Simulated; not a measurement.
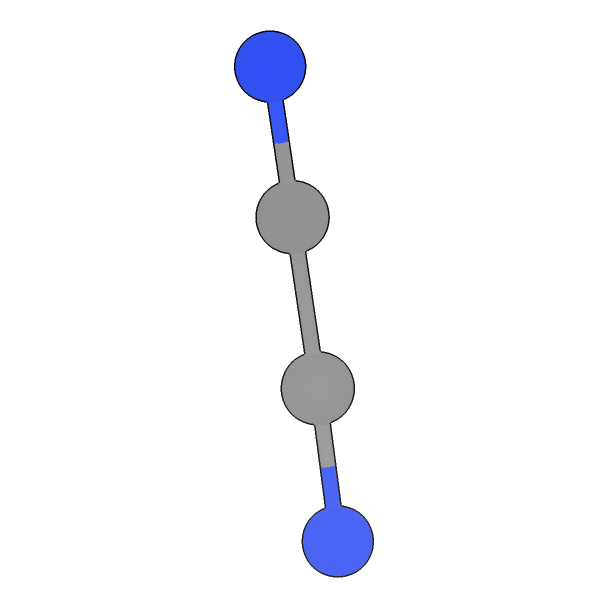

Source: calculation with the program.

Ball-and-stick drawing of a structure. Every bond is drawn as one stick, whatever its order. Colours: nitrogen blue, carbon grey.

The species has charge +1 and is a spin doublet. Geometry: a fixed input geometry, not necessarily a minimum.

Describe the molecule.

Formula C2N2(+). It is an open-shell species. All atoms lie on one line. Coordination: 2 C linear.
